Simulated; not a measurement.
# Where the states of liquid ethylene carbonate at 313 K lie

Liquid ethylene carbonate at 313 K. The cell, 180 atoms, is a snapshot of molecular dynamics with a classical force field. Computed with PBE (a plane-wave cutoff of 420 eV and the Γ point alone). The curves show what each element contributes.

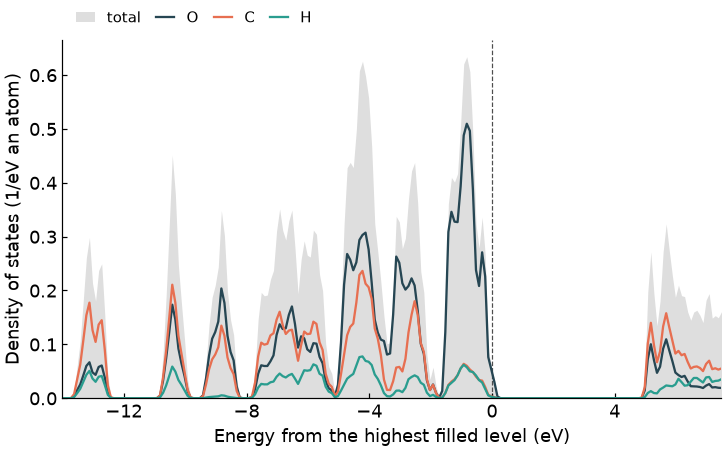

The gap between the highest filled and the lowest empty level is 5.1 eV. Only the Γ point was run; other k-points may narrow this a little. The uppermost 1.5 eV of filled states are mostly O p (about 80 %). In the first eV above the gap, C p has the largest share (about 45 %). The coloured curves come from projections on atomic orbitals, which miss part of the empty states. Gaps from PBE are as a rule too small. This cell is one sample of the disorder; single levels at the edges of the gap, and with them its width, differ from sample to sample.

The run (SCF and DOS, PBE+D4, H4C3O3, 180 atoms, k-mesh 1×1×1, cutoff 420 eV) took 9.4 s on 8 threads of AMD EPYC 9R45 (Zen 5), shared host.
